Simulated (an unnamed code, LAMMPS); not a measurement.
# Molecular dynamics of Li+ PF6- in ethyl methyl carbonate at 330 K (188 atoms), part 2 of 3

Aim: follow Li+ PF6- in ethyl methyl carbonate at 330 K (188 atoms) for a short time with forces from DFT, then look at structure and electrons in the last frame.

unnamed code; Kohn-Sham DFT, PBEsol, PAW (set soft_2), plane waves.

The cell: 48 C, 36 O, 96 H, 1 P, 6 F and 1 Li. The network of contacts between molecules at the start is that of the classical potential that made the cell. The functional has no dispersion term. The density was typed from a rule of thumb and may lie off the real one at this temperature. Sampling is at Γ alone, for a cell whose shortest periodic width is 13 Å.

So far. Step 3 (Single point at the start): Neighbours are counted within 1.34 Å (H-C), 1.85 Å (C-C), 1.73 Å (C-O), 2.43 Å (O-Li), 2.46 Å (F-Li), 2.00 Å (F-P).

## 4. Dynamics at 330 K

A Nosé–Hoover thermostat steers the temperature while disturbing the dynamics little. The time step is 0.5 fs, short enough for the stretching of bonds to hydrogen.

input.yaml reads:

```yaml
crystal:
  lattice:
    - [12.94736, 0.0, 0.0]
    - [0.0, 12.94736, 0.0]
    - [0.0, 0.0, 12.94736]
  atoms:
    [... the 188 atom lines of step 3 ...]
kpoints:
  mp_grid: { grid: [1, 1, 1] }
hamiltonian:
  xc: pbesol
scf:
  occupations: { method: gaussian, width: 0.05 }
output:
  forces: true
md:
  timestep: 0.5
  n_steps: 140
  ensemble: nvt_nose_hoover
  temperature: 330
  initial_velocities: maxwell_boltzmann
  seed: 4317
```

On the command line:

```sh
$ dft run input.yaml --threads 4 --pin off --max-ram 8192MiB --backend cpu --events-out ev --progress --plain --runs-dir out
```

Numbers of over 12 decimals in the logs are rounded to 6 here.

The log of the run:

```text
Warning: md: disabling space-group detection — thermal motion breaks the input geometry's symmetry, so no spatial operation reduces the k-mesh or symmetrises the density; time reversal is kept, so that k and −k are solved as one point where they differ and the mesh holds both, and exact exchange and, on two spinor components, a DFT+U term hold to it where the run has them: [...]
[...]
Crystal: 188 atoms, lattice volume = 2170.419 Å³
Basis set: ecut = 420 eV, 42499 PW (Γ), exchange–correlation on 180×180×180 points (8 copies of the dense FFT grid, shifted against one another)
Bands: 465, of which v1, the nominal top of the filled ones, is band 277 counted from 1 (276 counted from 0)
Symmetry: 1 space group operations
k-points: 1
[...]
SCF iter   1: F=—  HF=-39274.864995 eV  |F-HF|=—  |Δ(HF+E_count)|=         —  Δρ=7.66e-3  dr2=9.90e-1  ethr=1.77e-3  ⟨swp⟩=6.0  Hψ=2164  notcnv=0  defer=147
[...]
SCF iter  11: F=-39274.672716 eV  HF=-39274.672716 eV  |F-HF|=2.30e-9  |Δ(HF+E_count)|=   5.05e-8  Δρ=1.10e-6  dr2=2.62e-8  ethr=1.81e-11  ⟨swp⟩=4.0  Hψ=1174  notcnv=0
SCF 1 converged in 11 iterations: F = -39274.672716 eV  dr2 = 2.62e-8
[...]
md step     0: t =     0.00 fs  T =   330.0 K  F+E_penalty+E_count = -39274.67271627 eV  E_kin = 7.976635 eV  conserved = -39266.69608173 eV  (11 SCF iters)
[... from here on, the SCF cycles and remarks between the steps are left out ...]
md step     1: t =     0.50 fs  T =   332.3 K  F+E_penalty+E_count = -39274.72898455 eV  E_kin = 8.032326 eV  conserved = -39266.69665772 eV  (9 SCF iters)
md step     2: t =     1.00 fs  T =   332.8 K  F+E_penalty+E_count = -39274.73939246 eV  E_kin = 8.043482 eV  conserved = -39266.69590697 eV  (9 SCF iters)
md step     3: t =     1.50 fs  T =   331.8 K  F+E_penalty+E_count = -39274.71351704 eV  E_kin = 8.019371 eV  conserved = -39266.69413659 eV  (9 SCF iters)
md step     4: t =     2.00 fs  T =   330.3 K  F+E_penalty+E_count = -39274.67675315 eV  E_kin = 7.984661 eV  conserved = -39266.69207505 eV  (9 SCF iters)
md step     5: t =     2.50 fs  T =   329.7 K  F+E_penalty+E_count = -39274.65927032 eV  E_kin = 7.968692 eV  conserved = -39266.69055200 eV  (5 SCF iters)
md step     6: t =     3.00 fs  T =   330.7 K  F+E_penalty+E_count = -39274.68350638 eV  E_kin = 7.993417 eV  conserved = -39266.69005527 eV  (4 SCF iters)
md step     7: t =     3.50 fs  T =   333.7 K  F+E_penalty+E_count = -39274.75664273 eV  E_kin = 8.066060 eV  conserved = -39266.69053884 eV  (4 SCF iters)
md step     8: t =     4.00 fs  T =   338.4 K  F+E_penalty+E_count = -39274.87082808 eV  E_kin = 8.179132 eV  conserved = -39266.69163763 eV  (4 SCF iters)
md step     9: t =     4.50 fs  T =   344.0 K  F+E_penalty+E_count = -39275.00835907 eV  E_kin = 8.315275 eV  conserved = -39266.69300045 eV  (4 SCF iters)
md step    10: t =     5.00 fs  T =   349.7 K  F+E_penalty+E_count = -39275.14723068 eV  E_kin = 8.452701 eV  conserved = -39266.69440251 eV  (9 SCF iters)
md step    11: t =     5.50 fs  T =   354.5 K  F+E_penalty+E_count = -39275.26502457 eV  E_kin = 8.569157 eV  conserved = -39266.69567034 eV  (5 SCF iters)
md step    12: t =     6.00 fs  T =   357.7 K  F+E_penalty+E_count = -39275.34205394 eV  E_kin = 8.645176 eV  conserved = -39266.69657823 eV  (4 SCF iters)
md step    13: t =     6.50 fs  T =   358.6 K  F+E_penalty+E_count = -39275.36513255 eV  E_kin = 8.667860 eV  conserved = -39266.69683435 eV  (4 SCF iters)
md step    14: t =     7.00 fs  T =   357.2 K  F+E_penalty+E_count = -39275.33189546 eV  E_kin = 8.635069 eV  conserved = -39266.69621303 eV  (4 SCF iters)
md step    15: t =     7.50 fs  T =   354.1 K  F+E_penalty+E_count = -39275.25391257 eV  E_kin = 8.558351 eV  conserved = -39266.69473837 eV  (4 SCF iters)
md step    16: t =     8.00 fs  T =   350.1 K  F+E_penalty+E_count = -39275.15587006 eV  E_kin = 8.461982 eV  conserved = -39266.69282598 eV  (4 SCF iters)
md step    17: t =     8.50 fs  T =   346.5 K  F+E_penalty+E_count = -39275.06871434 eV  E_kin = 8.376147 eV  conserved = -39266.69124334 eV  (4 SCF iters)
md step    18: t =     9.00 fs  T =   344.4 K  F+E_penalty+E_count = -39275.01766935 eV  E_kin = 8.325287 eV  conserved = -39266.69077739 eV  (4 SCF iters)
md step    19: t =     9.50 fs  T =   344.1 K  F+E_penalty+E_count = -39275.01038810 eV  E_kin = 8.316737 eV  conserved = -39266.69174754 eV  (5 SCF iters)
md step    20: t =    10.00 fs  T =   344.9 K  F+E_penalty+E_count = -39275.03229525 eV  E_kin = 8.336321 eV  conserved = -39266.69375405 eV  (9 SCF iters)
md step    21: t =    10.50 fs  T =   345.6 K  F+E_penalty+E_count = -39275.05266985 eV  E_kin = 8.354239 eV  conserved = -39266.69587324 eV  (4 SCF iters)
md step    22: t =    11.00 fs  T =   345.0 K  F+E_penalty+E_count = -39275.03863955 eV  E_kin = 8.338587 eV  conserved = -39266.69713850 eV  (4 SCF iters)
md step    23: t =    11.50 fs  T =   342.1 K  F+E_penalty+E_count = -39274.97006145 eV  E_kin = 8.269807 eV  conserved = -39266.69696808 eV  (5 SCF iters)
[...]
md step   133: t =    66.50 fs  T =   353.6 K  F+E_penalty+E_count = -39275.38622678 eV  E_kin = 8.548135 eV  conserved = -39266.70081494 eV  (4 SCF iters)
md step   134: t =    67.00 fs  T =   352.7 K  F+E_penalty+E_count = -39275.36378300 eV  E_kin = 8.524517 eV  conserved = -39266.69989487 eV  (4 SCF iters)
md step   135: t =    67.50 fs  T =   347.7 K  F+E_penalty+E_count = -39275.24195410 eV  E_kin = 8.403353 eV  conserved = -39266.69711768 eV  (5 SCF iters)
md step   136: t =    68.00 fs  T =   340.4 K  F+E_penalty+E_count = -39275.06421892 eV  E_kin = 8.227142 eV  conserved = -39266.69348850 eV  (4 SCF iters)
md step   137: t =    68.50 fs  T =   333.1 K  F+E_penalty+E_count = -39274.88698096 eV  E_kin = 8.050905 eV  conserved = -39266.69040852 eV  (5 SCF iters)
md step   138: t =    69.00 fs  T =   327.7 K  F+E_penalty+E_count = -39274.75812874 eV  E_kin = 7.921435 eV  conserved = -39266.68897420 eV  (5 SCF iters)
md step   139: t =    69.50 fs  T =   325.2 K  F+E_penalty+E_count = -39274.70020654 eV  E_kin = 7.861006 eV  conserved = -39266.68944935 eV  (4 SCF iters)
md step   140: t =    70.00 fs  T =   325.3 K  F+E_penalty+E_count = -39274.70615177 eV  E_kin = 7.863124 eV  conserved = -39266.69124970 eV  (9 SCF iters)
SCF converged after 9 iterations
Free energy (F): -39274.706152 eV
[...]
Internal energy: -39274.706152 eV  (E = F + TS)
E sigma→0 (E₀):  -39274.706152 eV
Fermi energy:    0.661067 eV
[...]
--- Forces (eV/Å), atoms counted from 1 ---
  atom   1  C     -0.29811065     0.11450835     0.35810423
  atom   2  C     -2.34900995     0.76472401    -0.13817111
  atom   3  O      0.68209806    -0.74918940    -0.90281157
  atom   4  C     -0.51554745     1.70847129     0.98650972
  atom   5  O      1.61676501    -1.11946013    -1.14841269
  atom   6  O     -0.64332014    -0.08502498     1.09178715
  atom   7  C      0.90187612     0.94755586    -2.35209086
  atom   8  H      0.56116815     0.24692664    -0.50522359
  atom   9  H      0.09370587     0.13293344    -0.05368129
  atom  10  H     -0.32229648    -0.12748253     0.19613142
  atom  11  H      1.81548460    -0.34875484     0.98180688
  atom  12  H     -0.18942691    -0.89780697     0.03748907
  atom  13  H     -0.58252973    -0.06130139    -0.21288237
  atom  14  H     -0.67673162     0.18883711     0.71125452
[...]
atom 187  F      0.03274151     1.26186665     1.00028176
  atom 188  Li    -0.24160909     0.15593897    -0.44594650
  max |Σ_I F_I| component: 6.58e-5 eV/Å
--- MD trajectory: 140 steps, t = 0.0 → 70.0 fs ---
  final state: T = 325.3 K   F+E_penalty+E_count = -39274.70615177 eV   E_kin = 7.863124 eV
  conserved energy: peak-to-peak 1.274e-2 eV (6.779e-5 eV/atom) over 70.0 fs
```

Run time: 30 min. Hardware: 4 threads of Arm Neoverse V2, shared host; peak memory 3.3 GiB; 1.9 h of CPU time.

The program notes that it switched symmetry off.

Rows from the run:

| time (fs) | T (K) | potential (meV/atom) | conserved (meV/atom) |
| --- | --- | --- | --- |
| 0.0 | 330 | 0.0 | 0.00 |
| 4.5 | 344 | -1.8 | 0.02 |
| 9.5 | 344 | -1.8 | 0.02 |
| 14.0 | 320 | 1.3 | 0.04 |
| 18.5 | 347 | -2.2 | 0.01 |
| 23.5 | 337 | -0.9 | 0.02 |
| 28.0 | 342 | -1.6 | 0.01 |
| 32.5 | 362 | -4.3 | 0.00 |
| 37.5 | 354 | -3.3 | 0.01 |
| 42.0 | 336 | -1.0 | 0.03 |
| 46.5 | 323 | 0.6 | 0.04 |
| 51.5 | 336 | -1.1 | 0.03 |
| 56.0 | 362 | -4.7 | -0.01 |
| 60.5 | 322 | 0.4 | 0.00 |
| 65.5 | 342 | -2.3 | 0.00 |
| 70.0 | 325 | -0.2 | 0.03 |

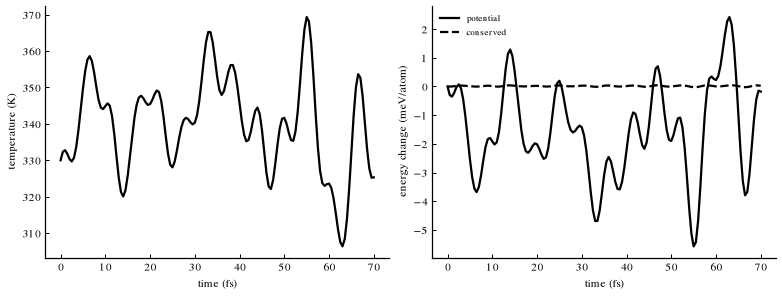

Temperature and energies against time.

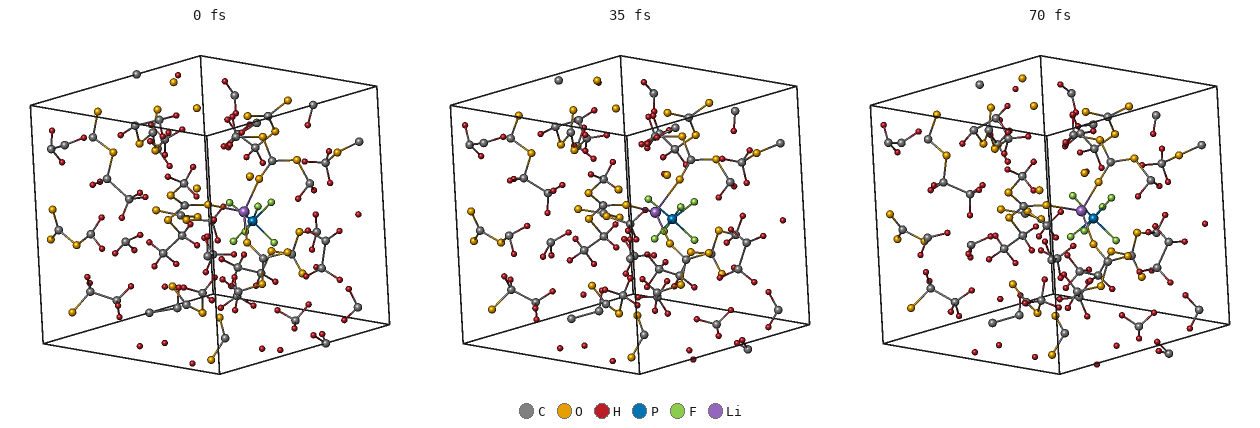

3 frames of the run. Bonds to atoms that aren't drawn are left out.

Mean square displacement from the first frame to the last: C 0.13 Å², O 0.11 Å², H 0.45 Å², P 0.024 Å², F 0.075 Å², Li 0.037 Å².

Mean square displacement against time lag:

| time lag (fs) | C (Å²) | F (Å²) | H (Å²) | Li (Å²) | O (Å²) | P (Å²) |
| --- | --- | --- | --- | --- | --- | --- |
| 5 | 0.00188 | 0.00161 | 0.0151 | 0.00567 | 0.00145 | 6.7e-4 |
| 10 | 0.00629 | 0.00609 | 0.0398 | 0.0208 | 0.00516 | 0.00260 |
| 15 | 0.0117 | 0.0127 | 0.0640 | 0.0428 | 0.0101 | 0.00564 |
| 20 | 0.0172 | 0.0203 | 0.0785 | 0.0681 | 0.0157 | 0.00942 |
| 25 | 0.0235 | 0.0278 | 0.0989 | 0.0933 | 0.0220 | 0.0134 |
| 30 | 0.0312 | 0.0350 | 0.133 | 0.114 | 0.0293 | 0.0171 |
| 35 | 0.0405 | 0.0414 | 0.174 | 0.126 | 0.0378 | 0.0198 |

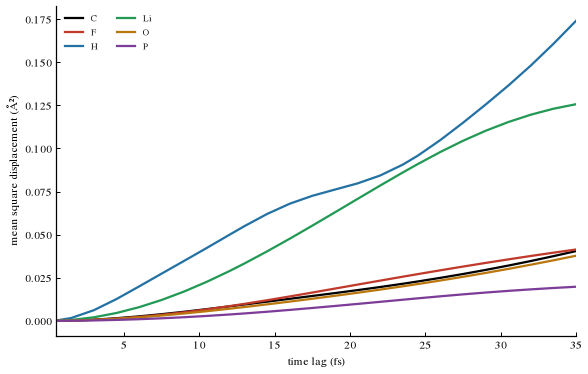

Mean square displacement, plotted against time lag.

The drift taken off is the plain mean over atoms, not the centre of mass, so with hydrogen in the cell the heavy atoms' values at short lags are too large.

Over the second half of 70 fs the temperature averages 338 K with swings of 15 K r.m.s. The conserved energy stays within 0.068 meV/atom, peak to peak. From first frame to last H has the largest mean square displacement, 0.45 Å² at the end; the farthest move is 1.93 Å. The run spans 0.07 ps, too short for its means to be equilibrium values.

## 5. Distances and neighbours late in the run

The g(r) is a mean over the second half; what follows it is taken at the last frame.

Bonds before and after, by the cutoffs listed below:

| pair | bonds before | bonds after | mean before (Å) | mean after (Å) | spread before (Å) | spread after (Å) |
| --- | --- | --- | --- | --- | --- | --- |
| H-C | 96 | 96 | 1.097 | 1.103 | 0.024 | 0.028 |
| C-C | 12 | 12 | 1.521 | 1.515 | 0.035 | 0.030 |
| C-O | 60 | 60 | 1.356 | 1.364 | 0.078 | 0.100 |
| O-Li | 3 | 3 | 1.942 | 1.929 | 0.063 | 0.104 |
| F-Li | 1 | 1 | 2.095 | 2.262 | 0.000 | 0.000 |
| F-P | 6 | 6 | 1.608 | 1.664 | 0.025 | 0.028 |

Density 1.07 g/cm³, 11.54 Å³ an atom.

Mean of 16 frames. Pair distribution functions g(r), in bins of 0.2 Å:

| r (Å) | total | H-H | H-C | H-O | H-F | H-Li | H-P |
| --- | --- | --- | --- | --- | --- | --- | --- |
| 1.00 | 1.86 | 0.00 | 7.15 | 0.00 | 0.00 | 0.00 | 0.00 |
| 1.20 | 2.46 | 0.00 | 7.65 | 0.00 | 0.00 | 0.00 | 0.00 |
| 1.40 | 1.21 | 0.00 | 0.00 | 0.00 | 0.00 | 0.00 | 0.00 |
| 1.60 | 0.37 | 0.29 | 0.00 | 0.00 | 0.00 | 0.00 | 0.00 |
| 1.80 | 1.19 | 4.45 | 0.00 | 0.05 | 0.00 | 0.00 | 0.00 |
| 2.00 | 0.70 | 0.31 | 0.39 | 2.43 | 0.04 | 0.00 | 0.00 |
| 2.20 | 1.30 | 0.41 | 1.99 | 1.48 | 0.66 | 0.00 | 0.00 |
| 2.40 | 0.90 | 1.02 | 0.40 | 0.68 | 0.70 | 0.00 | 0.00 |
| 2.60 | 0.79 | 1.02 | 0.59 | 1.17 | 0.85 | 0.48 | 0.00 |
| 2.80 | 0.60 | 0.52 | 0.52 | 1.12 | 0.82 | 0.58 | 0.00 |
| 3.00 | 0.63 | 0.88 | 0.56 | 0.74 | 0.99 | 0.68 | 0.12 |
| 3.20 | 0.76 | 0.80 | 0.93 | 0.67 | 0.80 | 0.27 | 1.24 |
| 3.40 | 0.80 | 0.73 | 0.74 | 1.00 | 0.66 | 0.58 | 1.94 |
| 3.60 | 0.84 | 0.88 | 0.80 | 0.88 | 0.66 | 1.48 | 1.33 |
| 3.80 | 0.97 | 0.96 | 0.98 | 1.38 | 0.82 | 1.67 | 1.27 |
| 4.00 | 1.00 | 0.93 | 1.03 | 1.17 | 0.98 | 1.48 | 0.35 |
| 4.20 | 1.08 | 1.00 | 1.00 | 1.15 | 1.18 | 1.02 | 0.75 |
| 4.40 | 1.13 | 1.07 | 1.20 | 1.15 | 1.22 | 1.03 | 1.44 |
| 4.60 | 1.15 | 1.08 | 1.33 | 1.10 | 1.12 | 0.53 | 1.17 |
| 4.80 | 1.15 | 1.08 | 1.21 | 1.05 | 1.13 | 1.02 | 1.44 |
| 5.00 | 1.10 | 1.06 | 1.15 | 0.97 | 1.20 | 0.92 | 1.30 |
| 5.20 | 1.08 | 1.06 | 1.12 | 0.95 | 0.75 | 0.77 | 1.25 |
| 5.40 | 1.13 | 1.07 | 1.11 | 1.14 | 1.15 | 1.01 | 1.36 |
| 5.60 | 1.06 | 1.07 | 1.00 | 1.10 | 1.16 | 0.97 | 1.02 |
| 5.80 | 1.01 | 1.00 | 1.04 | 0.99 | 0.88 | 1.50 | 1.08 |
| 6.00 | 1.00 | 1.00 | 1.01 | 0.99 | 1.03 | 1.43 | 0.69 |
| 6.20 | 0.98 | 1.02 | 0.91 | 0.97 | 1.21 | 1.66 | 0.75 |
| 6.40 | 0.93 | 0.97 | 0.94 | 0.91 | 1.07 | 1.02 | 0.79 |

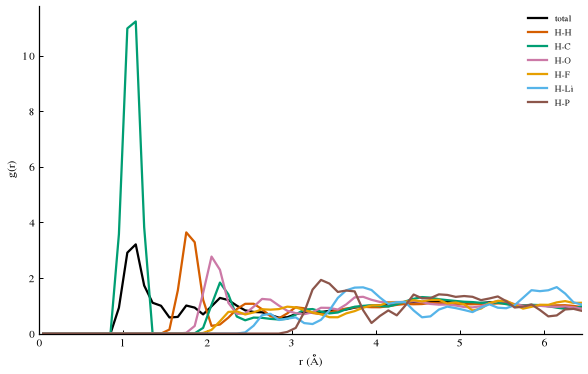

Pair distribution functions, lightly smoothed.

Bonds by pair of elements; cutoffs follow the first minimum of g(r), held within bounds set by covalent radii, and pairs that aren't listed don't count as bonded:

| pair A-B | cutoff (Å) | bonds | mean length (Å) | spread (Å) | shortest (Å) | B about A | A about B |
| --- | --- | --- | --- | --- | --- | --- | --- |
| H-C | 1.34 | 96 | 1.10 | 0.028 | 1.05 | 1 | 2 |
| C-C | 1.85 | 12 | 1.51 | 0.03 | 1.48 | 0.5 | 0.5 |
| C-O | 1.73 | 60 | 1.36 | 0.1 | 1.18 | 1.25 | 1.67 |
| O-Li | 2.58 | 3 | 1.93 | 0.104 | 1.79 | 0.083 | 3 |
| F-Li | 2.46 | 1 | 2.26 | 0 | 2.26 | 0.167 | 1 |
| F-P | 2 | 6 | 1.66 | 0.028 | 1.63 | 1 | 6 |

How many atoms have how many bonded neighbours:

| element | mean | 1 | 2 | 3 | 4 | 6 |
| --- | --- | --- | --- | --- | --- | --- |
| C | 3.75 | 0 | 0 | 12 | 36 | 0 |
| F | 1.17 | 5 | 1 | 0 | 0 | 0 |
| H | 1 | 96 | 0 | 0 | 0 | 0 |
| Li | 4 | 0 | 0 | 0 | 1 | 0 |
| O | 1.75 | 9 | 27 | 0 | 0 | 0 |
| P | 6 | 0 | 0 | 0 | 0 | 1 |

Bond angles, per cent of each kind in bins of 5°:

| angle (°) | H-C-H | H-C-O | C-C-H | O-C-O | C-O-C |
| --- | --- | --- | --- | --- | --- |
| 90–95 | 0.0 | 1.7 | 0.0 | 0.0 | 0.0 |
| 95–100 | 1.2 | 1.7 | 0.0 | 0.0 | 0.0 |
| 100–105 | 10.7 | 15.0 | 15.0 | 13.9 | 0.0 |
| 105–110 | 38.1 | 48.3 | 31.7 | 16.7 | 4.2 |
| 110–115 | 39.3 | 31.7 | 38.3 | 0.0 | 37.5 |
| 115–120 | 10.7 | 1.7 | 13.3 | 5.6 | 41.7 |
| 120–125 | 0.0 | 0.0 | 1.7 | 22.2 | 12.5 |
| 125–130 | 0.0 | 0.0 | 0.0 | 25.0 | 4.2 |
| 130–135 | 0.0 | 0.0 | 0.0 | 13.9 | 0.0 |
| 135–140 | 0.0 | 0.0 | 0.0 | 2.8 | 0.0 |

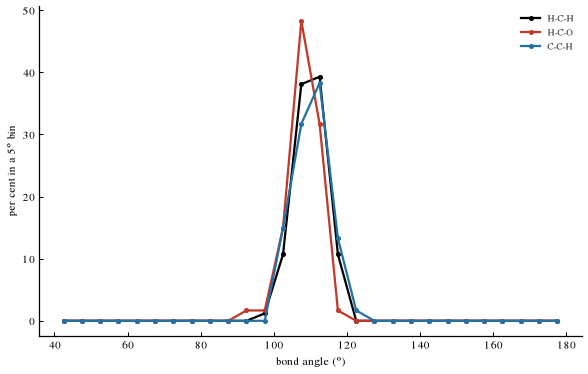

Distributions of the most common bond angles.

Bond angles (no mean is given where the spread exceeds 20°):

| angle | count | mean (°) | spread (°) |
| --- | --- | --- | --- |
| H-C-H | 84 | 109 | 4.1 |
| H-C-O | 60 | 108 | 4.2 |
| C-C-H | 60 | 110 | 4.4 |
| O-C-O | 36 | 120 | 10.8 |
| C-O-C | 24 | 117 | 3.8 |

Bond length by coordination (bonds to H left out):

| element | coordination | atoms | mean bond length (Å) |
| --- | --- | --- | --- |
| C | 3 | 12 | 1.30 |
| C | 4 | 36 | 1.49 |
| F | 1 | 5 | 1.67 |
| F | 2 | 1 | 1.95 |
| O | 1 | 9 | 1.2 |
| O | 2 | 27 | 1.42 |

First main peaks of g(r), for some of the pairs, lie near 1.8 Å (H-H), 1.1 Å (H-C) and 2.1 Å (H-O). By these cutoffs 75 % of C atoms have 4, 83 % of F atoms have 1, all H atoms have 1 and all Li atoms have 4 bonded neighbours. The H-C-H angle averages 109° with a spread of 4°.

(Continued in part 3 of 3.)

[Logs are printed without paths, hosts, clocks, repeated set-up lines and the standing remarks that a program may print on its own settings, such as how far it seeks lower states.]

[Hosts, paths, dates, database ids (printed as entryN), source tags and the programs' standing remarks are cut or masked in the printed files.]
